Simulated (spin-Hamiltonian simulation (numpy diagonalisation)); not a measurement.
# EPR of V²⁺ at 3.5, 9.8 and 24 GHz

Powder spectra of V²⁺, simulated with one spin Hamiltonian at three microwave frequencies and drawn against g in place of the field. Parameters: spin S = 3/2; g = 1.9623, 1.9632 and 1.9595 along x, y and z; D = −150 MHz; A(⁵¹V) = −261 MHz; four neighbouring Na atoms with an isotropic coupling of 30.3 MHz and a dipolar one of 0.790 MHz to ²³Na. The lines are 1.5 mT wide (peak to peak).

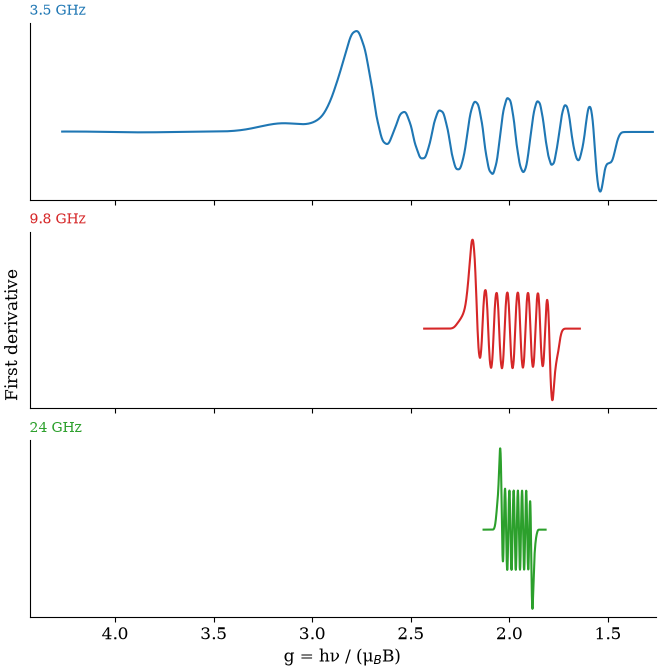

The hyperfine splitting by ⁵¹V is about the same in field at each frequency, so on the g scale it shrinks as the frequency grows. With the field along z, the zero-field splitting spreads the three transitions over 22 mT at every frequency. On the g scale this interval shrinks as the frequency grows, and the spectrum draws together.
